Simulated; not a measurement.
C$_{2}$H$_{10}$AlN: several calculations on one system

**1. Relaxation**

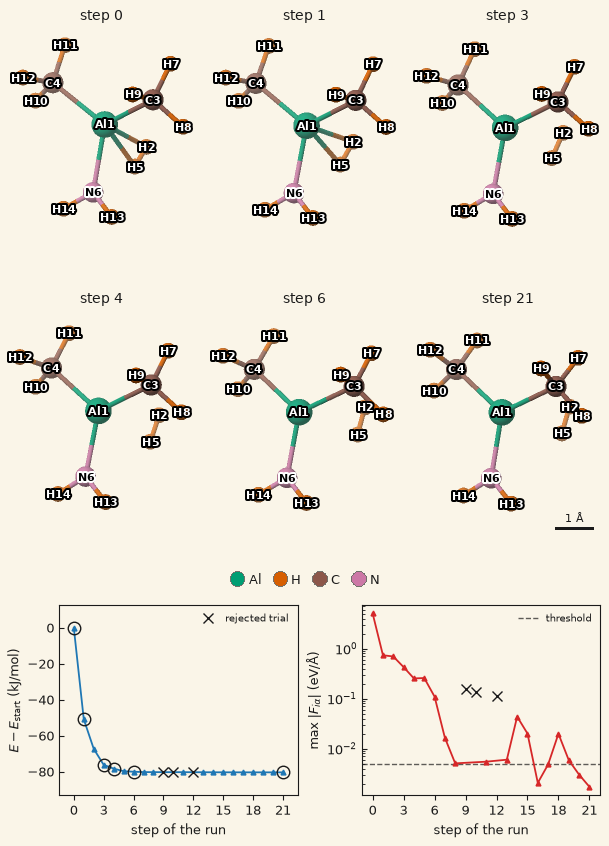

Frames of a relaxation of C2H10AlN (started from a transition state, displaced along its imaginary mode), marked on the history of the run. A ball-and-stick model, seen from a free direction.

Method: RKS PBE0-D4/def2-TZVP. Set-up: force threshold 0.005 eV/Å; at most 200 steps.

What happens along the run?

Answer. The energy falls by 80.3 kJ/mol in 18 accepted moves (21 points after the start). The largest force component goes from 5.1 to 0.0017 eV/Å. The line search rejected the trial steps at points 9, 10, 12 of the run, counted from 0. The forces were under the threshold at step 16 (counted from 0), but the run went on from there. The largest move after the best rigid fit is that of H5, 0.93 Å. By element the largest moves are H 0.93 Å, Al 0.38 Å, N 0.33 Å, C 0.14 Å. Near-neighbour distances that change, for instance: Al1–H2 1.957 → 2.845 Å, Al1–H5 1.849 → 2.695 Å, H2–H5 0.663 → 0.749 Å, Al1–N6 1.833 → 1.777 Å. Bonds break, among them: Al1–H5 (1.85 → 2.70 Å). Bond angles that change, for instance: Al1–C3–H7 115.4° → 111.6°, Al1–C3–H9 107.5° → 111.0°, C3–Al1–N6 116.2° → 118.2°. Cost: 51 s on 4 threads of Arm Neoverse V2, on a shared host. From step 0 to 1: H2 moves most (0.19 Å), energy −50.8 kJ/mol. From step 1 to 3: H5 moves most (0.38 Å), energy −25.4 kJ/mol. From step 3 to 4: H5 moves most (0.20 Å), energy −2.10 kJ/mol. From step 4 to 6: H5 moves most (0.23 Å), energy −1.72 kJ/mol. From step 6 to 21: H10 moves most (0.25 Å), energy −0.34 kJ/mol.

**2. Relaxation**

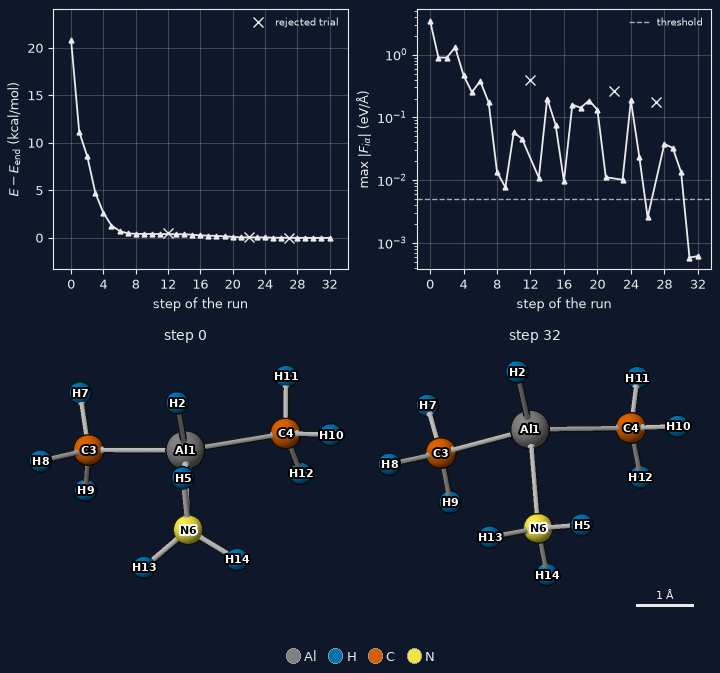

First and last geometry of a relaxation of C2H10AlN (started from a transition state, displaced along its imaginary mode), with the history of the run. A ball-and-stick model, seen from a free direction.

Method: RKS PBE0-D4/def2-TZVP.

Input file:
```yaml
crystal:
  periodic: [false, false, false]
  atoms:
    - {symbol: Al, position_ang: [0.192916, 0.155392, -0.031410]}
    - {symbol: H, position_ang: [0.343641, 1.672250, 0.726387]}
    - {symbol: C, position_ang: [-0.196232, 0.371172, -1.936824]}
    - {symbol: C, position_ang: [1.445583, -1.132723, 0.743096]}
    - {symbol: H, position_ang: [-0.836180, 1.140190, 1.152523]}
    - {symbol: N, position_ang: [-1.441257, 0.356329, 1.084231]}
    - {symbol: H, position_ang: [0.727860, 0.688981, -2.434170]}
    - {symbol: H, position_ang: [-0.937273, 1.156711, -2.117865]}
    - {symbol: H, position_ang: [-0.537499, -0.536971, -2.438286]}
    - {symbol: H, position_ang: [1.508122, -1.036966, 1.832393]}
    - {symbol: H, position_ang: [2.445021, -0.911561, 0.348911]}
    - {symbol: H, position_ang: [1.229138, -2.177490, 0.507987]}
    - {symbol: H, position_ang: [-2.360327, 0.482327, 0.648400]}
    - {symbol: H, position_ang: [-1.583414, -0.227841, 1.914428]}
basis:
  gaussian: {orbitals: def2-TZVP}
hamiltonian: {xc: pbe0, dispersion: d4}
relax: {f_tol: 0.005, max_steps: 200}
```

Run as
```bash
dft run in.yaml --threads 4 --pin off --events-out ev --progress --plain --max-ram 9574MiB
```

Question: Read the history and describe the run.

Answer: It converged. After 29 accepted moves (32 points after the start) the energy has fallen by 20.8 kcal/mol. Largest force component: 3.5 eV/Å at the start, 0.00062 eV/Å at the end. The line search rejected the trial steps at points 12, 22, 27 of the run, counted from 0. The forces were under the threshold at step 26 (counted from 0), but the run went on from there. The largest move after the best rigid fit is that of H5, 1.22 Å. By element the largest moves are H 1.22 Å, Al 0.42 Å, C 0.16 Å, N 0.11 Å. Among the contacts that change: Al1–H2 1.702 → 1.612 Å, Al1–N6 1.989 → 2.072 Å, H5–N6 0.993 → 1.015 Å, Al1–C3 1.957 → 1.977 Å. Among the angles between lasting bonds that change: Al1–N6–H5 67.5° → 110.5°, H2–Al1–N6 74.5° → 97.5°, C3–Al1–N6 111.8° → 100.7°. The run took 81 s on 4 threads of Arm Neoverse V2, with other jobs on the host.

**3. Reaction**

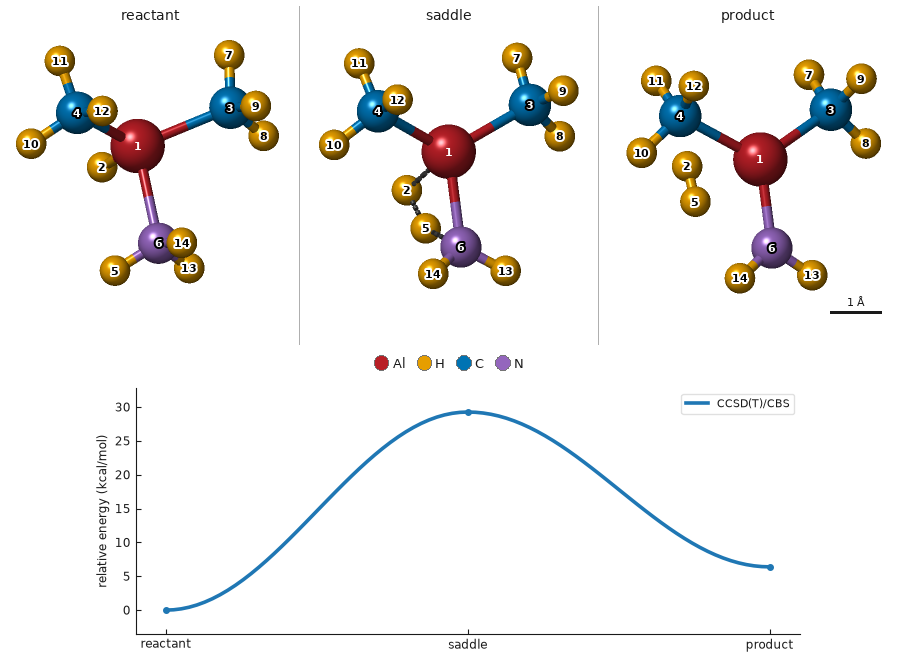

A reaction step of C₂H₁₀AlN, with its energy diagram. Style: ball-and-stick. Shown at a tilt. Dashed sticks mark bonds that form or break.

Stationary points at PBE0-D4/def2-TZVP, single-point energies with CCSD(T)/CBS (def2-TZVPP where no basis is named). The energies are electronic, without zero-point or thermal terms, and both ends are the minima reached downhill from the saddle, with any fragments still in contact. CCSD(T)/CBS stands for a frozen-core estimate: MP2 correlation extrapolated from def2-TZVPP and def2-QZVPP, CCSD(T) minus MP2 from the smaller set.

> Describe the step and its energetics.

Counted by bonded pieces, the reactant holds C₂H₁₀AlN and the product holds C₂H₈AlN + H₂. From the reactant over the saddle to the product, a bond forms: H2–H5 (2.98 → 1.01 → 0.75 Å). Bonds break: Al1–H2 (1.61 → 1.83 → 2.84 Å), H5–N6 (1.01 → 1.39 → 3.05 Å). Bonds that stay but change much: Al1–N6 (2.07 → 1.91 → 1.78 Å). The saddle has one imaginary mode, 1223i cm⁻¹. With CCSD(T)/CBS the barrier is 29.3 kcal/mol from the reactant and 22.9 kcal/mol from the product, and the product lies 6.4 kcal/mol above the reactant.
